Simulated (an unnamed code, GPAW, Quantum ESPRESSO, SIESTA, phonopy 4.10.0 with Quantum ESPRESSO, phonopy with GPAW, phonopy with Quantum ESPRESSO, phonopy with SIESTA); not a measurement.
## LiY: vibrational entropy S against temperature, fitted and tested on a withheld row

System: LiY, 1 Y and 1 Li in the cell, space group Pm-3m. Cell as run: a = 3.627, b = 3.627, c = 3.627 Å, angles 90.0, 90.0, 90.0°, 2 atoms.

Method: DFT LDA, scalar-relativistic, plane waves, JTH PAW pseudopotentials (phonopy 4.10.0 with Quantum ESPRESSO 7.5). Settings shared by all rows: X LDA, P JTH PAW, cutoff 50 Ry, smearing width 0.00735 Ry, 5×5×5 k-mesh, own relaxed cell on, 2×2×2 supercell, displacement 0.03 Å, n displaced cells 2. These are harmonic frequencies at zero temperature: anharmonic shifts and linewidths and thermal expansion are left out. The q mesh stands for a supercell only 7.3 Å across, so branches between the solved wavevectors are rough.

Harmonic thermodynamic functions per atom, summed by phonopy over a mesh off the zone centre; melting is ignored.

Results; the value marked ? is withheld:

```tsv
temperature (K)	vibrational entropy S (J/mol-atom/K)
0	0.00
50	4.87
100	12.51
200	24.70
300	?
400	40.22
500	45.56
600	49.98
700	53.74
800	57.02
900	59.93
1000	62.53
```

Q: Choose a law, fit it, and give the withheld vibrational entropy S (temperature = 300 K).

**Law.** At high temperature the harmonic entropy is S = 3R [ln(T/θ₀) + 1] + b/T², with kθ₀ the geometric mean of ħω, so S − 3R ln T is a straight line in 1/T² (3R = 24.943 J/(mol K), T in K). Only rows from 300 K up are used. In symbols, S − 3R ln T = c0 + c1 (10⁴/T²), with vibrational entropy S in J/mol-atom/K.

**Fit.** Least squares on 7 rows: the means are 0.026951 for 10⁴/T² and -109.595 for S − 3R ln T; the sums about the means are Sxx = 0.00210642 and Sxy = 0.0219735. So c1 = Sxy/Sxx = 10.4317 and c0 = -109.595 − c1 × 0.026951 = -109.876.

```tsv
temperature (K)	10⁴/T²	S − 3R ln T	computed	fit	computed − fit
400	0.0625	-109.2275	40.22	40.223	-0.003
500	0.04	-109.4535	45.56	45.555	0.005
600	0.027778	-109.5812	49.98	49.975	0.005
700	0.020408	-109.6662	53.74	53.743	-0.003
800	0.015625	-109.7169	57.02	57.024	-0.004
900	0.012346	-109.7449	59.93	59.928	0.002
1000	0.01	-109.7729	62.53	62.531	-0.001
```

The intercept is 3R (1 − ln θ₀), so θ₀ = exp(1 − c0/3R) = 223 K, or 155 cm⁻¹.

**Prediction.** At temperature = 300 K, 10⁴/T² = 0.11111, the fit gives S − 3R ln T = -108.7169, so the law predicts 33.555 J/mol-atom/K. The computed value is 33.53 J/mol-atom/K, 0.025 below the prediction (0.1 % of it). The row lies beyond the fitted rows, so this is an extrapolation.

So the prediction fails: the law follows the fitted rows but not this one.

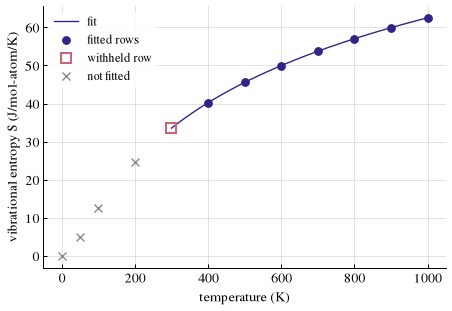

The rows, the fitted law and the withheld row.

The run (Quantum ESPRESSO, forces on displaced supercells, LDA, LiY, 2 atoms in the unit cell, k-mesh 5×5×5, supercell 2×2×2) took 6.3 min on 4 threads of Arm Neoverse V2, shared host.

[Host names and launcher messages were left out of these logs when they were recorded.]

[Logs are printed without paths, hosts, clocks, repeated set-up lines and the standing remarks that a program may print on its own settings, such as how far it seeks lower states.]

[Hosts, paths, dates, database ids (printed as entryN), source tags and the programs' standing remarks are cut or masked in the printed files.]
